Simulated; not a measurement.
## C4H6: frequency calculation

The run: frequency calculation of C4H6. Method and program: PBE/def2-SVP, RKS.

The geometry was optimised with PBE/def2-SVP. Figures and captions count atoms from 1; the log counts them from 0 in places.

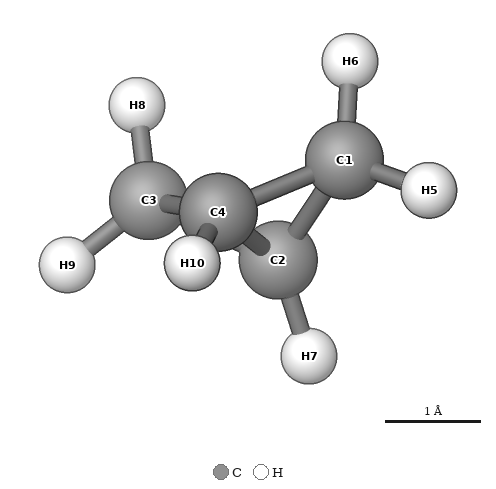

Fig. 1: The input geometry (ball-and-stick view, seen at a tilt; atoms are numbered from 1 in the order of the input).

### Results in brief

```csv
quantity,value
outcome,converged
total energy,−155.628053 hartree
basis functions,86
largest force,0.001 eV/Å
zero-point energy,0.083976 hartree
dipole moment,0.77 D
"wavenumbers, lowest and highest",421 and 3175 cm⁻¹
hardware,"1 thread of Arm Neoverse V1, 24 GiB of memory available, shared host"
wall time,32 s
peak memory,0.11 GiB
```

### The input
```yaml
crystal:
  periodic: [false, false, false]
  atoms:
    - {symbol: C, position_ang: [-0.504672, 0.934594, -0.512202]}
    - {symbol: C, position_ang: [-0.485828, -0.558473, -0.342057]}
    - {symbol: C, position_ang: [0.237174, -0.621014, 0.973963]}
    - {symbol: C, position_ang: [0.769471, 0.225963, -0.147573]}
    - {symbol: H, position_ang: [-0.585371, 1.319538, -1.543968]}
    - {symbol: H, position_ang: [-1.014966, 1.562880, 0.247343]}
    - {symbol: H, position_ang: [-0.719068, -1.354922, -1.059295]}
    - {symbol: H, position_ang: [-0.208054, -0.129167, 1.863857]}
    - {symbol: H, position_ang: [0.784470, -1.552938, 1.200280]}
    - {symbol: H, position_ang: [1.726844, 0.173527, -0.680349]}
basis:
  gaussian:
    orbitals: def2-SVP
hamiltonian:
  xc: pbe
phonons:
  temperatures:
    t_min: 298.15
    t_max: 298.15
    t_step: 1
```

Launch command:
```bash
dft run input.yaml --threads 1 --pin off --max-ram 3480MiB --events-out events.jsonl --progress --plain --runs-dir runs
```

### What the program printed
```
Functional definition: PBE
  name "PBE"
  parameter kappa = 0.804
  parameter beta = 0.06672455060314922
  exchange = pbe_x(kappa = kappa, mu = beta*pi^2/3)
  correlation = pbe_c(beta = beta)
980 factors; their error is unknown
mean field evaluation 1: about -4225.8585 eV, gradient 5.7e1 eV
mean field evaluation 2: about -4212.8474 eV, gradient 9.2e1 eV
mean field evaluation 4: about -4234.9097 eV, gradient 2.7e0 eV
mean field evaluation 8: about -4234.9244 eV, gradient 2.8e-2 eV
mean field evaluation 16: about -4234.8550 eV, gradient 3.6e-5 eV
mean field -4234.85502501 eV, -155.6280516812 hartree, gradient 2.8e-5 eV, S^2 0.000000; 0 other end points of the search recorded, 0 dependent functions left out
the calculation of the forces begins
reference -4234.85505333 eV, -155.6280527221 hartree; 15, 15 occupied and 71, 71 virtual orbitals, 980 factors
these checks for a lower state are left out or cut short: stability, starts, cluster_reference, orbital_swaps, neighbouring_geometries, increment
980 factors; their error is unknown
mean field -4234.85483435 eV, -155.6280446746 hartree, gradient 1.4e-6 eV, S^2 0.000000; 0 other end points of the search recorded, 0 dependent functions left out
[... from here on the field's lines of each further geometry are left out, up to the last ...]
the calculation of the forces begins
reference -4234.85504082 eV, -155.6280522621 hartree; 15, 15 occupied and 71, 71 virtual orbitals, 980 factors
these checks for a lower state are left out or cut short: stability, starts, cluster_reference, orbital_swaps, neighbouring_geometries, increment
980 factors; their error is unknown
mean field -4234.85501387 eV, -155.6280512717 hartree, gradient 1.5e-6 eV, S^2 0.000000; 0 other end points of the search recorded, 0 dependent functions left out
the calculation of the forces begins
reference -4234.85504219 eV, -155.6280523127 hartree; 15, 15 occupied and 71, 71 virtual orbitals, 980 factors
Total energy: -4234.85505333 eV, -155.6280527221 hartree
Atom 0 at    -0.504672     0.934594    -0.512202 Å, force    -0.000191     0.000360    -0.000220 eV/Å
Atom 1 at    -0.485828    -0.558473    -0.342057 Å, force     0.001116     0.000648     0.000121 eV/Å
Atom 2 at     0.237174    -0.621014     0.973963 Å, force     0.000104    -0.000258     0.000370 eV/Å
Atom 3 at     0.769471     0.225963    -0.147573 Å, force    -0.001061    -0.000712    -0.000216 eV/Å
Atom 4 at    -0.585371     1.319538    -1.543968 Å, force    -0.000023     0.000081    -0.000183 eV/Å
Atom 5 at    -1.014966     1.562880     0.247343 Å, force     0.000071    -0.000111    -0.000013 eV/Å
Atom 6 at    -0.719068    -1.354922    -1.059295 Å, force    -0.000381    -0.000125     0.000059 eV/Å
Atom 7 at    -0.208054    -0.129167     1.863857 Å, force     0.000012     0.000013    -0.000131 eV/Å
Atom 8 at     0.784470    -1.552938     1.200280 Å, force     0.000096    -0.000168     0.000055 eV/Å
Atom 9 at     1.726844     0.173527    -0.680349 Å, force     0.000255     0.000272     0.000157 eV/Å
Dipole moment:     0.068939    -0.080815    -0.119004 e Å
Vibrations: 420.84 683.83 753.89 837.81 876.26 905.55 911.23 968.10 1037.10 1069.34 1070.23 1090.71 1131.82 1136.46 1277.73 1291.61 1415.55 1467.77 2983.98 2988.77 3101.40 3104.33 3162.17 3174.67 cm⁻¹, zero-point energy 2.285100 eV
```

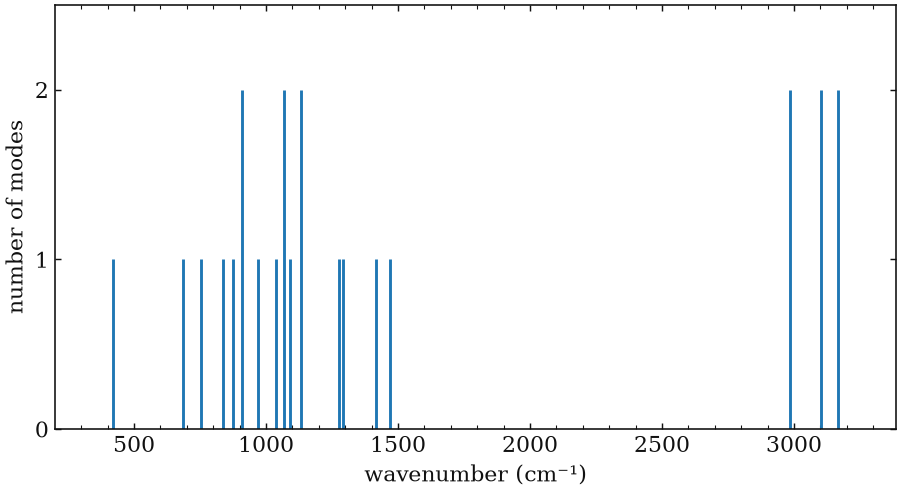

Fig. 2: Harmonic vibrational wavenumbers from the force constants; neighbouring modes closer than 13 cm⁻¹ are counted in one stick. 24 modes from 421 to 3175 cm⁻¹, none imaginary.

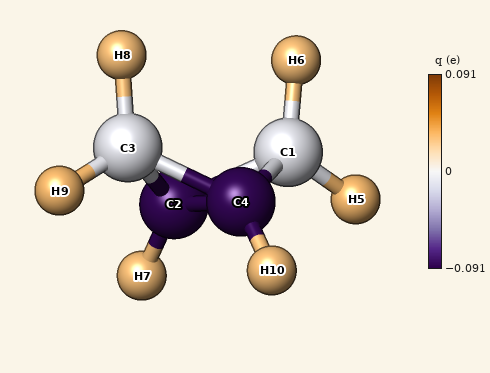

Fig. 3: Mulliken charges, as the colour of each atom (ball-and-stick view, seen at a tilt; atoms are numbered from 1 in the order of the input). By element: C −0.09 to −0.01 and H +0.03 e.
